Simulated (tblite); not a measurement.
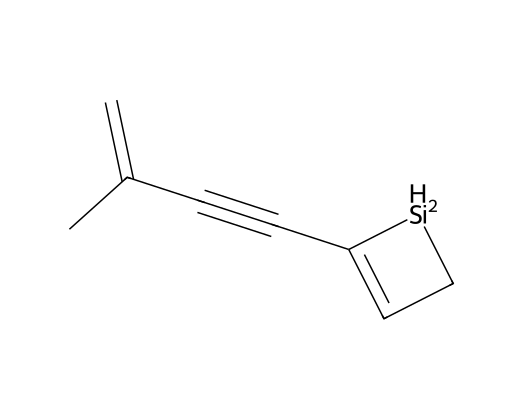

Simulated data, not a measurement (program: tblite).

A structural formula.

**Transcribe the drawing into SMILES.**

C=C(C)C#CC1=CC[SiH2]1

**What is the molecular formula?**

C8H10Si.

Timing: the GFN2-xTB harmonic vibrations run behind this (19 atoms in its input) took 0.66 s of wall time on one thread of Arm Neoverse V2, with a peak memory of 0.18 GiB. The host was shared, so the time is rough.
